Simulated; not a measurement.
# Simulated STM of 1 layer of CaS on Ag(100), part 2 of 3

Wanted: filled- and empty-state images of 1 layer of CaS on Ag(100).

Plane-wave DFT, PBE-D3(BJ), built-in PAW (the session's first sound run).

So far, work function, upper face (eV): step 2 (relaxing the slab) 3.28.

## 3. Band densities for the images

This step: plane-wave DFT, PBE-D3(BJ), built-in PAW; Tersoff-Hamann images.

In the Tersoff-Hamann model the current follows the density of the states between the Fermi level and the bias, at the tip's place. That density is a faint tail, so the mesh is dense, empty bands are added and converged tightly, and narrow windows give the spectrum.

input.yaml

```yaml
crystal:
  lattice:
    - [4.02343758, 0.0, 0.0]
    - [0.0, 4.02343758, 0.0]
    - [0.0, 0.0, 25.735]
  atoms:
    - { symbol: Ag, position: [0.0, 0.5, 0.330289489] }
    - { symbol: Ag, position: [0.5, 0.0, 0.330289489] }
    - { symbol: Ag, position: [0.0, 0.0, 0.4097532543] }
    - { symbol: Ag, position: [0.5, 0.5, 0.4097532543] }
    - { symbol: Ag, position: [0.0, 0.5, 0.4905607797] }
    - { symbol: Ag, position: [0.5, 0.0, 0.4905607797] }
    - { symbol: Ag, position: [0.0, 0.0, 0.5649858168] }
    - { symbol: Ag, position: [0.5, 0.5, 0.5813486771] }
    - { symbol: S, position: [0.5, 0.5, 0.6843500885] }
    - { symbol: Ca, position: [0.0, 0.0, 0.6786805727] }
kpoints:
  mp_grid: { grid: [16, 16, 1] }
hamiltonian:
  xc: pbe
  dispersion: d3bj
scf:
  occupations: { method: fermi_dirac, width: 0.05 }
  convergence: { dr2_threshold: 1.0e-09 }
  n_extra_bands: 22
efield:
  axis: 3
  dipole_correction: true
  ramp_position: 0.97
  ramp_width: 0.06
output:
  band_densities:
    - { e_range: [-0.1, 0] }
    - { e_range: [-0.5, 0] }
    - { e_range: [-1.0, 0] }
    - { e_range: [0, 0.1] }
    - { e_range: [0, 0.5] }
    - { e_range: [0, 1.0] }
    - { e_range: [-2.0, -1.8] }
    - { e_range: [-1.8, -1.6] }
    - { e_range: [-1.6, -1.4] }
    - { e_range: [-1.4, -1.2] }
    - { e_range: [-1.2, -1.0] }
    - { e_range: [-1.0, -0.8] }
    - { e_range: [-0.8, -0.6] }
    - { e_range: [-0.6, -0.4] }
    - { e_range: [-0.4, -0.2] }
    - { e_range: [-0.2, 0.0] }
    - { e_range: [0.0, 0.2] }
    - { e_range: [0.2, 0.4] }
    - { e_range: [0.4, 0.6] }
    - { e_range: [0.6, 0.8] }
    - { e_range: [0.8, 1.0] }
    - { e_range: [1.0, 1.2] }
    - { e_range: [1.2, 1.4] }
    - { e_range: [1.4, 1.6] }
    - { e_range: [1.6, 1.8] }
    - { e_range: [1.8, 2.0] }
  band_residual_tolerance: 0.0001
  dos: { projected: true, e_range: [-5, 4] }
  write_potential: true
  write_density: true
  volumetric_format: npy
```

Command:

```
> dft run input.yaml --threads 4 --pin off --max-ram 6144MiB --backend cpu --events-out ev --progress --plain --runs-dir out
```

Numbers of over 12 decimals in the logs are rounded to 6 here.

Log:

```text
[...]
Crystal: 10 atoms, lattice volume = 416.599 Å³
Basis set: ecut = 420 eV, 8175 PW (Γ)
Bands: 106, of which v1, the nominal top of the filled ones, is band 84 counted from 1 (83 counted from 0)
Symmetry: 8 space group operations
[...]
k-points: 45 of 256
[...]
SCF iter   1: F=—  HF=-63449.662078 eV  |F-HF|=—  |Δ(HF+E_count)|=         —  Δρ=1.66e-3  dr2=2.85e-1  ethr=1.77e-3  p=0.063 e·Å  D=2.72e-2 V/Å  ΔV_dip=-0.70 eV  dr2_dipole=1.66e-1  V_vac-E_F(+/−)=3.46/4.16 eV  ⟨swp⟩=7.9  Hψ=20877  notcnv=0  defer=390
[...]
SCF iter  10: F=-63449.655324 eV  HF=-63449.655324 eV  |F-HF|=3.64e-11  |Δ(HF+E_count)|=  3.78e-10  Δρ=2.26e-7  dr2=2.40e-10  ethr=1.00e-12  p=0.086 e·Å  D=3.75e-2 V/Å  ΔV_dip=-0.97 eV  dr2_dipole=1.14e-11  V_vac-E_F(+/−)=3.24/4.21 eV  ⟨swp⟩=19.4  Hψ=23119  notcnv=0
SCF 1 converged in 10 iterations: F = -63449.655324 eV  dr2 = 2.40e-10
[...]
SCF converged after 10 iterations
Free energy (F): -63449.655324 eV
[...]
Internal energy: -63449.634720 eV  (E = F + TS)
E sigma→0 (E₀):  -63449.645022 eV
Entropy (-TS):   -0.020604 eV (-2.060 meV/atom)
Fermi energy:    4.464683 eV
Dipole field:    D = 0.037518 V/Å  (p = 0.086376 e·Å, saw-weighted, corrected)
Work function:   Φ+ = 3.2409 eV   Φ− = 4.2065 eV
[...]
--- Band table (eV; the first three rows and the last of 45) ---
  k-point 0: bands = [... 80 lower, 2.4163, 2.6821, 2.6821, 4.4413, 5.6025, 5.9292, 6.8805, 6.8805, ... 18 higher]
  k-point 1: bands = [... 80 lower, 2.4830, 2.5762, 2.6532, 4.4920, 5.6763, 6.0225, 6.6059, 6.9738, ... 18 higher]
  k-point 2: bands = [... 80 lower, 2.2697, 2.5737, 2.6839, 4.6302, 5.8776, 5.9229, 6.2717, 7.1526, ... 18 higher]
  k-point 44: bands = [... 80 lower, 3.8266, 4.1032, 4.1032, 4.2711, 4.3924, 4.3924, 4.6157, 4.6400, ... 18 higher]
--- Band densities, each state counted as filled ---
  window                                       electrons  max residual (eV)  cut levels
  e_range: [-0.1, 0]                            0.273438             4.6e-6           0
  e_range: [-0.5, 0]                            1.312500             4.6e-6           0
  e_range: [-1, 0]                              2.414062             4.6e-6           0
  e_range: [0, 0.1]                             0.250000             1.6e-5           0
  e_range: [0, 0.5]                             1.265625             2.3e-5           0
  e_range: [0, 1]                               2.718750             4.8e-5           0
  e_range: [-2, -1.8]                           0.757812             2.8e-6           0
  e_range: [-1.8, -1.6]                         0.500000             2.5e-6           0
  e_range: [-1.6, -1.4]                         0.406250             1.1e-6           0
  e_range: [-1.4, -1.2]                         0.515625             1.1e-6           0
  e_range: [-1.2, -1]                           0.343750             1.1e-6           0
  e_range: [-1, -0.8]                           0.656250             1.2e-6           0
  e_range: [-0.8, -0.6]                         0.351562             2.2e-6           0
  e_range: [-0.6, -0.4]                         0.406250             2.8e-6           0
  e_range: [-0.4, -0.2]                         0.421875             2.1e-6           0
  e_range: [-0.2, 0]                            0.578125             4.6e-6           0
  e_range: [0, 0.2]                             0.484375             2.2e-5           0
  e_range: [0.2, 0.4]                           0.562500             2.3e-5           0
  e_range: [0.4, 0.6]                           0.484375             4.8e-5           0
  e_range: [0.6, 0.8]                           0.656250             4.1e-5           0
  e_range: [0.8, 1]                             0.531250             4.8e-5           0
  e_range: [1, 1.2]                             0.476562             3.7e-5           0
  e_range: [1.2, 1.4]                           0.593750             3.5e-5           0
  e_range: [1.4, 1.6]                           0.414062             2.7e-5           0
  e_range: [1.6, 1.8]                           0.570312             3.2e-5           0
  e_range: [1.8, 2]                             0.812500             3.5e-5           0
```

Wall time 83 s (4 threads of Intel Xeon Platinum 8375C at 2.90GHz (Ice Lake), shared host); peak memory 2.5 GiB; 5.1 min of CPU time.

In the SCF lines HF is the Harris–Foulkes energy and dr2 the Hartree energy of the density residual, in eV; the loop may stop once dr2 is under the threshold and the program's other checks hold. Hψ counts applications of the Hamiltonian.

This step gave:

- energy at zero smearing: -63449.6450 eV
- work function, upper face: 3.241 eV
- work function, lower face: 4.206 eV
- dipole along the normal: 0.08638 e·Å
- decay constant at -0.1 V: 0.9282 Å⁻¹
- decay constant at -0.5 V: 1.046 Å⁻¹
- decay constant at -1 V: 1.085 Å⁻¹
- decay constant at +0.1 V: 0.8341 Å⁻¹
- decay constant at +0.5 V: 0.8328 Å⁻¹
- decay constant at +1 V: 0.8354 Å⁻¹
- step between the vacuum levels: -0.9655 eV

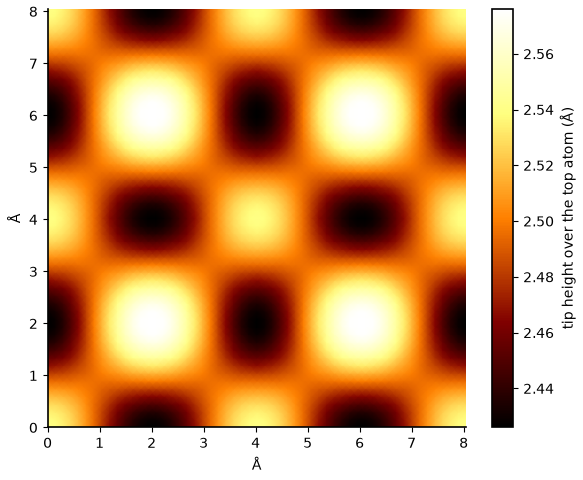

Tip height over the top atom over a1 and a2. Constant current at the density 9.859e-05 e/Å^3, sample bias +0.1 V. The cell is repeated, with its origin at the lower left corner.

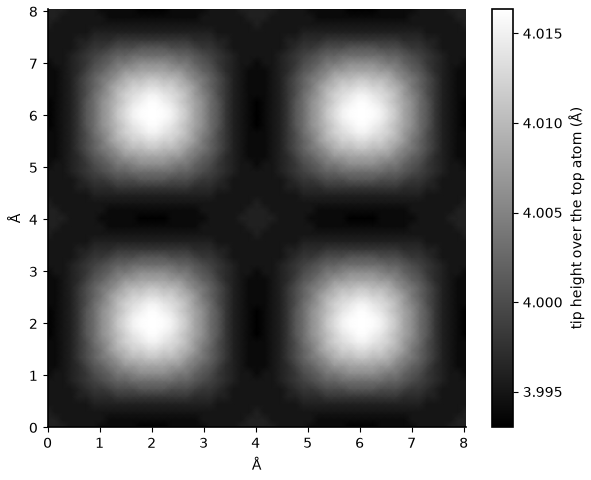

Tip height over the top atom over a1 and a2. Constant current at the density 9.628e-06 e/Å^3, sample bias +0.1 V. The cell is repeated, with its origin at the lower left corner.

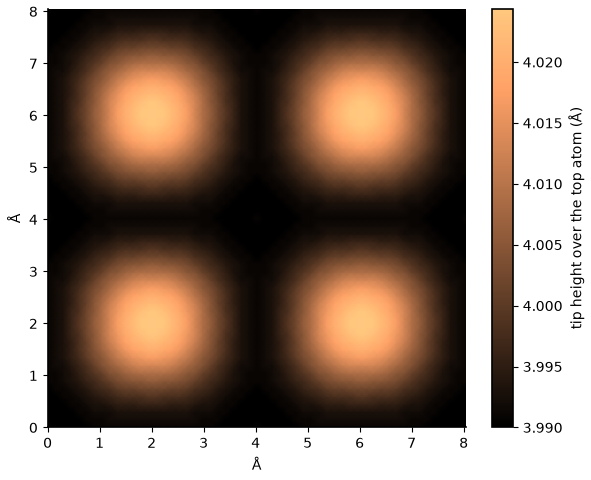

Tip height over the top atom over a1 and a2. Constant current at the density 3.929e-05 e/Å^3, sample bias +0.5 V. The cell is repeated, with its origin at the lower left corner.

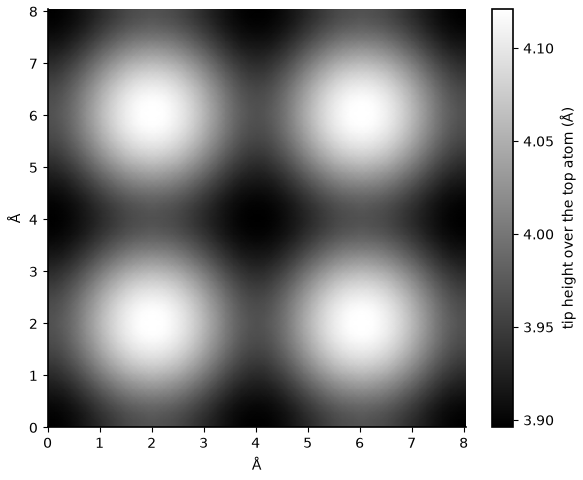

Tip height over the top atom over a1 and a2. Constant current at the density 1.749e-06 e/Å^3, sample bias -0.1 V. The cell is repeated, with its origin at the lower left corner.

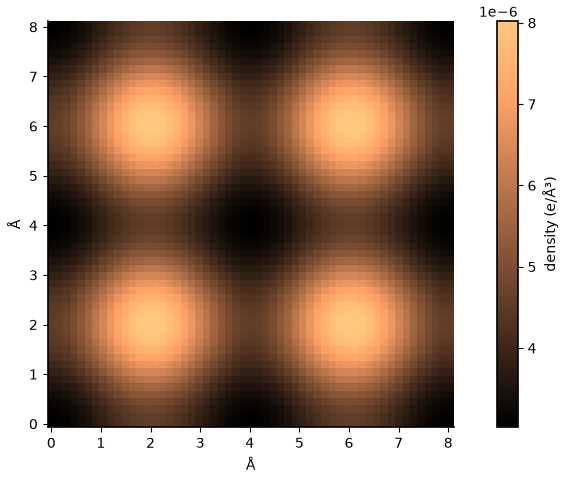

Density over a1 and a2. Constant height 4 Å over the top atom, sample bias -0.5 V. The cell is repeated, with its origin at the lower left corner.

Table of local density of states 4 A over the top atom by energy, zero at the Fermi level; values in e/(Å³ eV):

```
energy (eV)  mean over the cell  over S (atom 9)  over Ca (atom 10)
      -1.90              1.6e-5           3.0e-5             8.0e-6
      -1.70              1.7e-5           2.5e-5             1.2e-5
      -1.50              1.7e-5           2.3e-5             1.3e-5
      -1.30              2.0e-5           3.0e-5             1.3e-5
      -1.10              7.0e-6           1.1e-5             4.2e-6
      -0.90              1.7e-5           2.7e-5             9.8e-6
      -0.70              6.2e-6           1.0e-5             3.5e-6
      -0.50              4.7e-6           8.6e-6             2.2e-6
      -0.30              9.2e-6           1.7e-5             4.0e-6
      -0.10              1.3e-5           1.8e-5             9.5e-6
      -0.05              1.7e-5           2.2e-5             1.5e-5
       0.05              9.6e-5           9.9e-5             9.6e-5
       0.10              7.2e-5           7.6e-5             7.1e-5
       0.30              8.7e-5           9.0e-5             8.5e-5
       0.50              9.0e-5           9.7e-5             8.7e-5
       0.70              8.3e-5           9.3e-5             7.8e-5
       0.90              4.7e-5           5.2e-5             4.5e-5
       1.10              9.7e-5           9.8e-5             1.0e-4
       1.30              2.8e-4           2.7e-4             2.9e-4
       1.50              3.8e-4           3.6e-4             4.0e-4
       1.70              4.6e-4           4.2e-4             5.0e-4
       1.90              5.2e-4           4.7e-4             6.1e-4
```

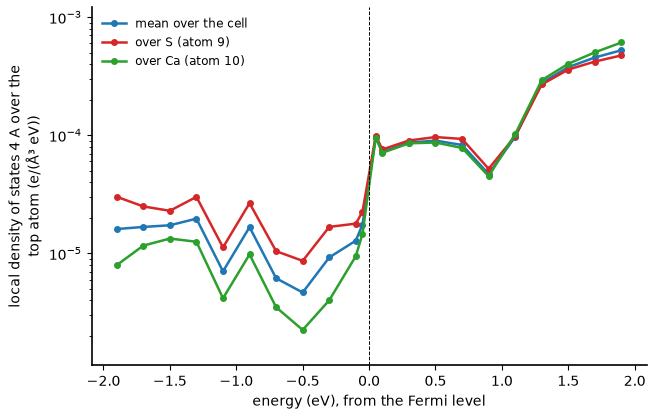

Local density of states 4 A over the top atom, plotted against energy.

States from -0.5 to 0 eV. Table of planar mean of the window's density by height over the top atom:

```
height over the top atom (Å)  planar mean of the window's density (e/Å³)
                        1.50                                      7.8e-4
                        1.75                                      4.9e-4
                        2.00                                      3.0e-4
                        2.25                                      1.8e-4
                        2.50                                      1.1e-4
                        2.75                                      6.7e-5
                        3.00                                      4.0e-5
                        3.25                                      2.4e-5
                        3.50                                      1.4e-5
                        3.75                                      8.5e-6
                        4.00                                      5.0e-6
                        4.25                                      3.0e-6
                        4.50                                      1.8e-6
                        4.75                                      1.0e-6
                        5.00                                      6.1e-7
                        5.25                                      3.6e-7
                        5.50                                      2.1e-7
                        5.75                                      1.3e-7
                        6.00                                      7.6e-8
                        6.25                                      4.5e-8
                        6.50                                      2.7e-8
                        6.75                                      1.6e-8
```

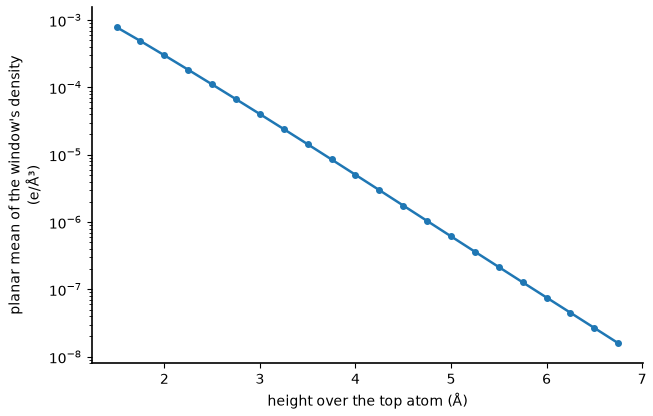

Planar mean of the window's density against height over the top atom.

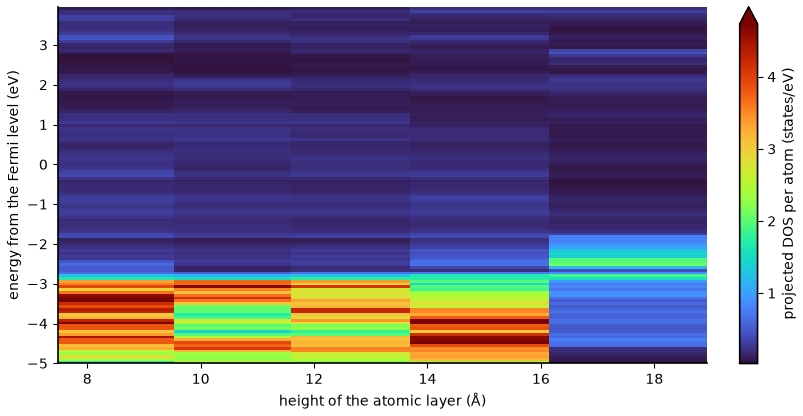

Projected DOS per atom over height of the atomic layer and energy from the Fermi level. Layers: Ag2 Ag2 Ag2 Ag2 CaS from below.

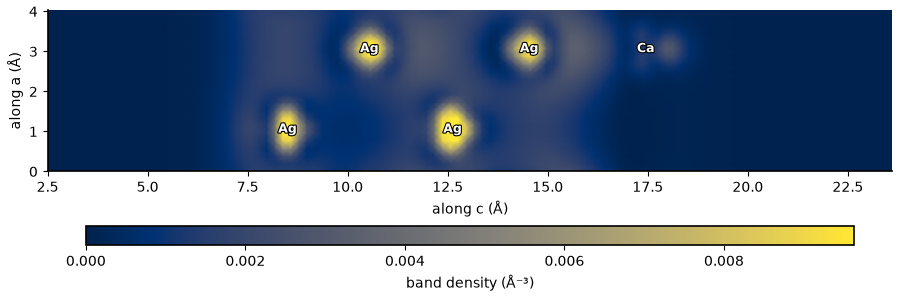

Band density in the ca plane at fractional y = 0.000, with atoms of Ag and Ca within 0.2 Å of it. The map starts off the cell's origin, so that atoms lie inside it. The far vacuum is left out of the map.

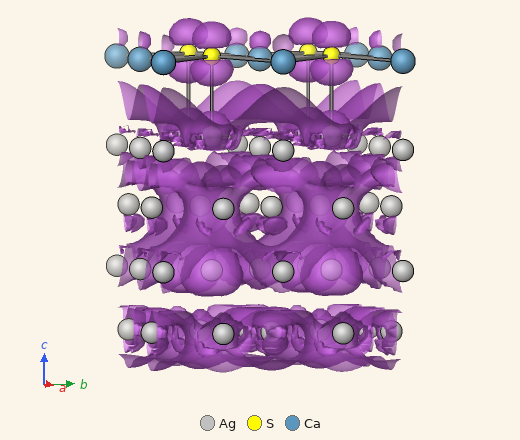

Surface of band density = 0.0014 Å⁻³, which holds about 70 % of the integral of its size. 2×2×1 cells are drawn.

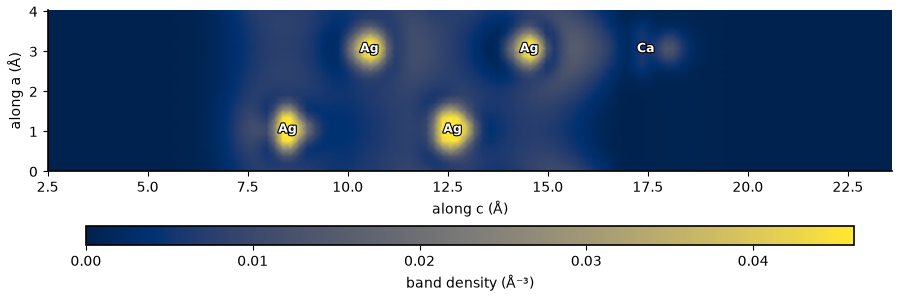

Band density in the ca plane at fractional y = 0.000, with atoms of Ag and Ca within 0.2 Å of it. The map starts off the cell's origin, so that atoms lie inside it. The far vacuum is left out of the map.

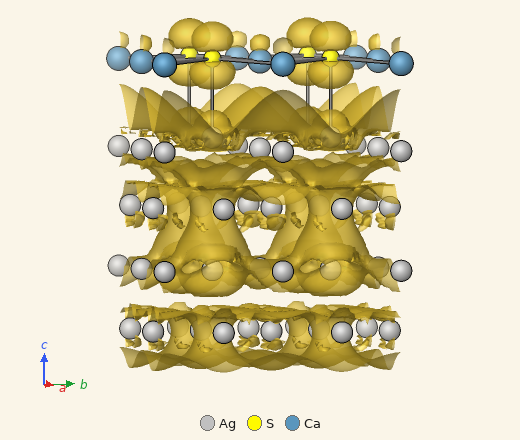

Surface of band density = 0.0065 Å⁻³, which holds about 70 % of the integral of its size. 2×2×1 cells are drawn.

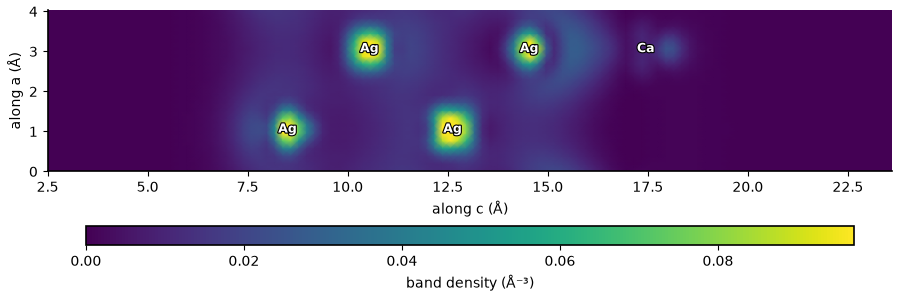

Band density in the ca plane at fractional y = 0.000, with atoms of Ag and Ca within 0.2 Å of it. The map starts off the cell's origin, so that atoms lie inside it. The far vacuum is left out of the map.

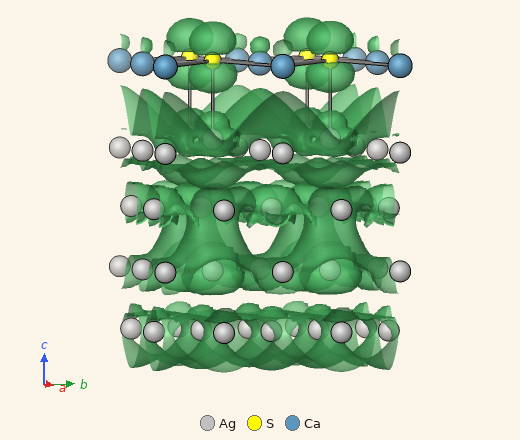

Surface of band density = 0.012 Å⁻³, which holds about 70 % of the integral of its size. 2×2×1 cells are drawn.

By hand: a state at energy E under a flat barrier decays with κ = 0.512 √(barrier in eV) Å⁻¹. For the window at +0.1 V the mean barrier is 3.24 − (+0.05) = 3.19 eV, so κ = 0.92 Å⁻¹ for states at the zone centre; the fit gives 0.83 Å⁻¹. It is smaller, as where the barrier has not reached its full height so near the surface.

Over the biases and setpoints the corrugation runs from 0.023 to 0.78 Å.

(Part 2 of 3 ends here.)

[Logs are printed without paths, hosts, clocks, repeated set-up lines and the standing remarks that a program may print on its own settings, such as how far it seeks lower states.]

[Hosts, paths, dates, database ids (printed as entryN), source tags and the programs' standing remarks are cut or masked in the printed files.]
